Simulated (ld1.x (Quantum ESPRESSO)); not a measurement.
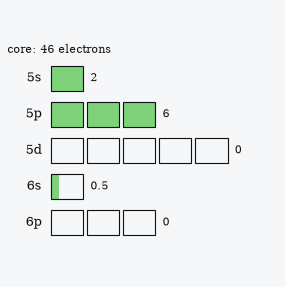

The valence shells of the reference configuration: a box for each of the 2l + 1 orbitals, shaded by the share of the shell that is filled, with the electron count at the right.

Cs: pseudopotential generation (part 1 of 2)

- system: caesium (Cs, Z = 55), core [Kr] 4d10, reference valence 5s2 5p6 5d0 6s0.5 6p0 (an ion of charge +0.5), valence charge 9.
- method: ultrasoft potential, PBE, scalar-relativistic, made with ld1.x (Quantum ESPRESSO) 7.5

Input:
```
 &input
   title='Cs', zed=55., rel=1, dft='PBE', iswitch=3,
   config='[Xe] 5d0 6s0.5 6p0',
   nld=3, rlderiv=3.70, eminld=-4.0, emaxld=5.0, deld=0.02
 /
 &inputp
   pseudotype=3, tm=.true., lloc=-1, rcloc=3.25,
   nlcc=.false.,
   which_augfun='PSQ', rmatch_augfun_nc=.true.,
   file_pseudopw='Cs.UPF', file_wfcaegen='ae.wfc', file_wfcncgen='nc.wfc', file_beta='beta', file_chi='chi', file_wfcusgen='us.wfc'
 /
6
5S  1  0   2.00   0.00  2.60  3.35  0.0
6S  2  0   0.50   0.00  2.60  3.35  0.0
5P  2  1   6.00   0.00  2.85  3.40  0.0
6P  3  1   0.00   0.00  2.85  3.40  0.0
5D  3  2   0.00   0.00  2.85  3.30  0.0
5D  3  2   0.00   1.25  2.85  3.30  0.0
 &test
   configts(1)='5s2 5p6 5d0 6s0.5 6p0'
 /
```

Input of the test run:
```
 &input
   title='Cs', zed=55., rel=1, dft='PBE', iswitch=2,
   config='[Xe] 5d0 6s0.5 6p0'
 /
 &test
   file_pseudo='Cs.UPF', nconf=8,
   configts(1)='5s2 5p6 5d0 6s0.5 6p0',
   configts(2)='5s2 5p6 5d0 6s1 6p0',
   configts(3)='5s2 5p6 5d0 6s0 6p0',
   configts(4)='5s2 5p6 5d0 6s0 6p1',
   configts(5)='5s2 5p6 5d1 6s0 6p0',
   configts(6)='5s2 5p6 5d0.5 6s0.5 6p0',
   configts(7)='5s1 5p6 5d0 6s1 6p0',
   configts(8)='5s2 5p5 5d0 6s1 6p0'
 /
```

Launched with:
```bash
ld1.x < Cs.in > Cs.out
```

The program's output:
```
     Program LD1 v.7.5
     --------------------------- All-electron run ----------------------------

     Cs
     scalar relativistic calculation

     atomic number is 55.00
     dft =PBE   lsd =0 sic =0 latt =0  beta=0.20 tr2=1.0E-14
     Exchange-correlation= PBE
                           (   1   4   3   4   0   0   0)
     mesh =1251 r(mesh) = 101.25750 a.u. xmin = -7.00 dx = 0.01250
     1 Ry =  13.60569312 eV, c = 137.03599908

     n l     nl                  e(Ry)          e(Ha)          e(eV)
     1 0     1S 1( 2.00)     -2631.4429     -1315.7214    -35802.6039
     2 0     2S 1( 2.00)      -412.9188      -206.4594     -5618.0469
     2 1     2P 1( 6.00)      -370.4134      -185.2067     -5039.7308
     3 0     3S 1( 2.00)       -85.9858       -42.9929     -1169.8970
     3 1     3P 1( 6.00)       -72.3092       -36.1546      -983.8167
     4 0     4S 1( 2.00)       -16.3707        -8.1853      -222.7341
     4 1     4P 1( 6.00)       -11.9988        -5.9994      -163.2523
     3 2     3D 1(10.00)       -52.2410       -26.1205      -710.7756
     5 0     5S 1( 2.00)        -2.1432        -1.0716       -29.1594
     5 1     5P 1( 6.00)        -1.1706        -0.5853       -15.9271
     4 2     4D 1(10.00)        -5.6365        -2.8183       -76.6887
     5 2     5D 1( 0.00)        -0.1644        -0.0822        -2.2364
     6 0     6S 1( 0.50)        -0.2818        -0.1409        -3.8339
     6 1     6P 1( 0.00)        -0.1568        -0.0784        -2.1340

     final scf error:  9.1E-15 reached in  21 iterations

     Etot =  -15573.759516 Ry,   -7786.879758 Ha, -211891.792741 eV

     Ekin =   16409.236743 Ry,    8204.618372 Ha,  223259.039514 eV
     Encl =  -37678.221943 Ry,  -18839.110971 Ha, -512638.325175 eV
     Eh   =    6079.118475 Ry,    3039.559237 Ha,   82710.620424 eV
     Exc  =    -383.892791 Ry,    -191.946395 Ha,   -5223.127505 eV

     normalization and overlap integrals

     s(1S/1S) =  1.000000  <r> =   0.0261  <r2> =    0.0009  r(max) =   0.0169
     s(2S/2S) =  1.000000  <r> =   0.1121  <r2> =    0.0148  r(max) =   0.0947
     s(2P/2P) =  1.000000  <r> =   0.0982  <r2> =    0.0118  r(max) =   0.0765
     s(3S/3S) =  1.000000  <r> =   0.2990  <r2> =    0.1022  r(max) =   0.2739
     s(3P/3P) =  1.000000  <r> =   0.2970  <r2> =    0.1023  r(max) =   0.2672
     s(4S/4S) =  1.000000  <r> =   0.6947  <r2> =    0.5447  r(max) =   0.6409
     s(4P/4P) =  1.000000  <r> =   0.7394  <r2> =    0.6221  r(max) =   0.6738
     s(3D/3D) =  1.000000  <r> =   0.2736  <r2> =    0.0884  r(max) =   0.2215
     s(5S/5S) =  1.000000  <r> =   1.7403  <r2> =    3.4145  r(max) =   1.5375
     s(5P/5P) =  1.000000  <r> =   2.0813  <r2> =    4.9421  r(max) =   1.7863
     s(4D/4D) =  1.000000  <r> =   0.8366  <r2> =    0.8151  r(max) =   0.7172
     s(5D/5D) =  1.000000  <r> =   4.5015  <r2> =   25.0879  r(max) =   3.0197
     s(6S/6S) =  1.000000  <r> =   5.2111  <r2> =   30.7532  r(max) =   4.4489
     s(6P/6P) =  1.000000  <r> =   7.0113  <r2> =   55.5805  r(max) =   6.0054

     ------------------------ End of All-electron run ------------------------

     --------------------- Generating US pseudopotential ---------------------

      Generating local potential from pseudized AE potential:
      Matching radius rcloc =   3.2500

      Local pseudo, rcloc= 3.214 Estimated cut-off energy=     2.34 Ry
      Wfc-us  5S rcutus= 3.379  Estimated cut-off energy=     5.04 Ry
      Wfc-us  6S rcutus= 3.379  Estimated cut-off energy=    10.30 Ry
      Wfc-us  5P rcutus= 3.379  Estimated cut-off energy=     7.48 Ry
      Wfc-us  6P rcutus= 3.379  Estimated cut-off energy=    13.93 Ry
      Wfc-us  5D rcutus= 3.296  Estimated cut-off energy=    10.26 Ry
      Wfc-us  5D rcutus= 3.296  Estimated cut-off energy=    18.19 Ry

     Q pseudized with Bessel functions
     Expected ecutrho=      53.2060 due to l1=  2   l2=  2

     ------------------- End of pseudopotential generation -------------------

     --------------------------- All-electron run ----------------------------

     Cs
     scalar relativistic calculation

     atomic number is 55.00
     dft =PBE   lsd =0 sic =0 latt =0  beta=0.20 tr2=1.0E-14
     Exchange-correlation= PBE
                           (   1   4   3   4   0   0   0)
     mesh =1251 r(mesh) = 101.25750 a.u. xmin = -7.00 dx = 0.01250
     1 Ry =  13.60569312 eV, c = 137.03599908

     n l     nl                  e(Ry)          e(Ha)          e(eV)
     1 0     1S 1( 2.00)     -2631.4429     -1315.7214    -35802.6039
     2 0     2S 1( 2.00)      -412.9188      -206.4594     -5618.0469
     2 1     2P 1( 6.00)      -370.4134      -185.2067     -5039.7308
     3 0     3S 1( 2.00)       -85.9858       -42.9929     -1169.8970
     3 1     3P 1( 6.00)       -72.3092       -36.1546      -983.8167
     4 0     4S 1( 2.00)       -16.3707        -8.1853      -222.7341
     4 1     4P 1( 6.00)       -11.9988        -5.9994      -163.2523
     3 2     3D 1(10.00)       -52.2410       -26.1205      -710.7756
     5 0     5S 1( 2.00)        -2.1432        -1.0716       -29.1594
     5 1     5P 1( 6.00)        -1.1706        -0.5853       -15.9271
     4 2     4D 1(10.00)        -5.6365        -2.8183       -76.6887
     5 2     5D 1( 0.00)        -0.1644        -0.0822        -2.2364
     6 0     6S 1( 0.50)        -0.2818        -0.1409        -3.8339
     6 1     6P 1( 0.00)        -0.1568        -0.0784        -2.1340

     final scf error:  9.1E-15 reached in  21 iterations

     Etot =  -15573.759516 Ry,   -7786.879758 Ha, -211891.792741 eV

     Ekin =   16409.236743 Ry,    8204.618372 Ha,  223259.039514 eV
     Encl =  -37678.221943 Ry,  -18839.110971 Ha, -512638.325175 eV
     Eh   =    6079.118475 Ry,    3039.559237 Ha,   82710.620424 eV
     Exc  =    -383.892791 Ry,    -191.946395 Ha,   -5223.127505 eV

     normalization and overlap integrals

     s(1S/1S) =  1.000000  <r> =   0.0261  <r2> =    0.0009  r(max) =   0.0169
     s(2S/2S) =  1.000000  <r> =   0.1121  <r2> =    0.0148  r(max) =   0.0947
     s(2P/2P) =  1.000000  <r> =   0.0982  <r2> =    0.0118  r(max) =   0.0765
     s(3S/3S) =  1.000000  <r> =   0.2990  <r2> =    0.1022  r(max) =   0.2739
     s(3P/3P) =  1.000000  <r> =   0.2970  <r2> =    0.1023  r(max) =   0.2672
     s(4S/4S) =  1.000000  <r> =   0.6947  <r2> =    0.5447  r(max) =   0.6409
     s(4P/4P) =  1.000000  <r> =   0.7394  <r2> =    0.6221  r(max) =   0.6738
     s(3D/3D) =  1.000000  <r> =   0.2736  <r2> =    0.0884  r(max) =   0.2215
     s(5S/5S) =  1.000000  <r> =   1.7403  <r2> =    3.4145  r(max) =   1.5375
     s(5P/5P) =  1.000000  <r> =   2.0813  <r2> =    4.9421  r(max) =   1.7863
     s(4D/4D) =  1.000000  <r> =   0.8366  <r2> =    0.8151  r(max) =   0.7172
     s(5D/5D) =  1.000000  <r> =   4.5015  <r2> =   25.0879  r(max) =   3.0197
     s(6S/6S) =  1.000000  <r> =   5.2111  <r2> =   30.7532  r(max) =   4.4489
     s(6P/6P) =  1.000000  <r> =   7.0113  <r2> =   55.5805  r(max) =   6.0054

     ------------------------ End of All-electron run ------------------------

     Computing logarithmic derivative in   3.71150
     Computing logarithmic derivative in   3.71150
     Computing the partial wave expansion
     R is outside the sphere for l=    0 j= 0.00
     R is outside the sphere for l=    0 j= 0.00
     R is outside the sphere for l=    1 j= 0.00
     R is outside the sphere for l=    1 j= 0.00
     R is outside the sphere for l=    2 j= 0.00
     R is outside the sphere for l=    2 j= 0.00

     ---------------------- Testing the pseudopotential ----------------------

     Cs
     scalar relativistic calculation

     atomic number is 55.00   valence charge is  9.00
     dft =PBE   lsd =0 sic =0 latt =0  beta=0.20 tr2=1.0E-14
     mesh =1251 r(mesh) = 101.25750 xmin = -7.00 dx = 0.01250

     n l     nl             e AE (Ry)        e PS (Ry)    De AE-PS (Ry)
     1 0     5S   1( 2.00)       -2.14318       -2.14317       -0.00001
     2 1     5P   1( 6.00)       -1.17062       -1.17061       -0.00001
     3 2     5D   1( 0.00)       -0.16437       -0.16437       -0.00000
     2 0     6S   1( 0.50)       -0.28179       -0.28179       -0.00000
     3 1     6P   1( 0.00)       -0.15685       -0.15685       -0.00000

     eps = 9.8E-15  iter =  4

     Etot =  -15573.759516 Ry,   -7786.879758 Ha, -211891.792741 eV
     Etotps =   -40.491876 Ry,     -20.245938 Ha,    -550.920042 eV

     Ekin =       7.988874 Ry,       3.994437 Ha,     108.694170 eV
     Encl =     -73.283443 Ry,     -36.641722 Ha,    -997.072043 eV
     Ehrt =      30.832751 Ry,      15.416376 Ha,     419.500952 eV
     Ecxc =      -6.057066 Ry,      -3.028533 Ha,     -82.410578 eV
     Epseu=       0.027008 Ry,       0.013504 Ha,       0.367456 eV

     ---------------------- End of pseudopotential test ----------------------
```

Output of the test run (extracts):
```
     ---------------------- Testing the pseudopotential ----------------------

     Cs
     scalar relativistic calculation

     atomic number is 55.00   valence charge is  9.00
     dft =PBE   lsd =0 sic =0 latt =0  beta=0.20 tr2=1.0E-14
     mesh =1251 r(mesh) = 101.25750 xmin = -7.00 dx = 0.01250

     n l     nl             e AE (Ry)        e PS (Ry)    De AE-PS (Ry)
     1 0     5S   1( 2.00)       -2.14318       -2.14317       -0.00001
     2 1     5P   1( 6.00)       -1.17062       -1.17061       -0.00001
     3 2     5D   1( 0.00)       -0.16437       -0.16437       -0.00000
     2 0     6S   1( 0.50)       -0.28179       -0.28179       -0.00000
     3 1     6P   1( 0.00)       -0.15685       -0.15685       -0.00000

     eps = 9.8E-15  iter =  4

     Etot =  -15573.759516 Ry,   -7786.879758 Ha, -211891.792741 eV
     Etotps =   -40.491876 Ry,     -20.245938 Ha,    -550.920042 eV

     Ekin =       7.988874 Ry,       3.994437 Ha,     108.694170 eV
     Encl =     -73.283443 Ry,     -36.641722 Ha,    -997.072043 eV
     Ehrt =      30.832751 Ry,      15.416376 Ha,     419.500952 eV
     Ecxc =      -6.057066 Ry,      -3.028533 Ha,     -82.410578 eV
     Epseu=       0.027008 Ry,       0.013504 Ha,       0.367456 eV

     ---------------------- End of pseudopotential test ----------------------

     ---------------------- Testing the pseudopotential ----------------------

     Cs
     scalar relativistic calculation

     atomic number is 55.00   valence charge is  9.00
     dft =PBE   lsd =0 sic =0 latt =0  beta=0.20 tr2=1.0E-14
     mesh =1251 r(mesh) = 101.25750 xmin = -7.00 dx = 0.01250

     n l     nl             e AE (Ry)        e PS (Ry)    De AE-PS (Ry)
     1 0     5S   1( 2.00)       -1.96474       -1.96060       -0.00414
     2 1     5P   1( 6.00)       -0.99354       -0.99015       -0.00339
     3 2     5D   1( 0.00)       -0.02820       -0.02774       -0.00046
     2 0     6S   1( 1.00)       -0.15333       -0.15314       -0.00019
     3 1     6P   1( 0.00)       -0.05427       -0.05462        0.00035

     eps = 3.4E-16  iter = 13

     Etot =  -15573.867606 Ry,   -7786.933803 Ha, -211893.263388 eV
     Etotps =   -40.599898 Ry,     -20.299949 Ha,    -552.389755 eV
     dEtot_ae =      -0.108090 Ry
     dEtot_ps =      -0.108022 Ry,   Delta E=      -0.000069 Ry

     Ekin =       8.349658 Ry,       4.174829 Ha,     113.602882 eV
     Encl =     -74.937558 Ry,     -37.468779 Ha,   -1019.577416 eV
     Ehrt =      32.406492 Ry,      16.203246 Ha,     440.912779 eV
     Ecxc =      -6.159042 Ry,      -3.079521 Ha,     -83.798039 eV
     Epseu=      -0.259447 Ry,      -0.129724 Ha,      -3.529963 eV

     ---------------------- End of pseudopotential test ----------------------

     ---------------------- Testing the pseudopotential ----------------------

     Cs
     scalar relativistic calculation

     atomic number is 55.00   valence charge is  9.00
     dft =PBE   lsd =0 sic =0 latt =0  beta=0.20 tr2=1.0E-14
     mesh =1251 r(mesh) = 101.25750 xmin = -7.00 dx = 0.01250

     n l     nl             e AE (Ry)        e PS (Ry)    De AE-PS (Ry)
     1 0     5S   1( 2.00)       -2.34740       -2.35740        0.00999  !
     2 1     5P   1( 6.00)       -1.37222       -1.38050        0.00828  !
     3 2     5D   1( 0.00)       -0.32319       -0.32698        0.00379
     2 0     6S   1( 0.00)       -0.41445       -0.41626        0.00181
     3 1     6P   1( 0.00)       -0.25144       -0.25437        0.00293

     eps = 6.3E-15  iter = 16

     Etot =  -15573.583621 Ry,   -7786.791811 Ha, -211889.399574 eV
     Etotps =   -40.315636 Ry,     -20.157818 Ha,    -548.522165 eV
     dEtot_ae =       0.175895 Ry
     dEtot_ps =       0.176241 Ry,   Delta E=      -0.000346 Ry

     Ekin =       7.277999 Ry,       3.638999 Ha,      99.022219 eV
     Encl =     -71.332616 Ry,     -35.666308 Ha,    -970.529687 eV
     Ehrt =      29.078199 Ry,      14.539100 Ha,     395.629058 eV
     Ecxc =      -5.938932 Ry,      -2.969466 Ha,     -80.803282 eV
     Epseu=       0.599714 Ry,       0.299857 Ha,       8.159526 eV

     ---------------------- End of pseudopotential test ----------------------
```

(Continued in part 2.) Outcome of the run: generated, but the overlap operator is not positive, so unusable.

Timing: the run behind this took 1.9 s on one thread (processor not recorded).
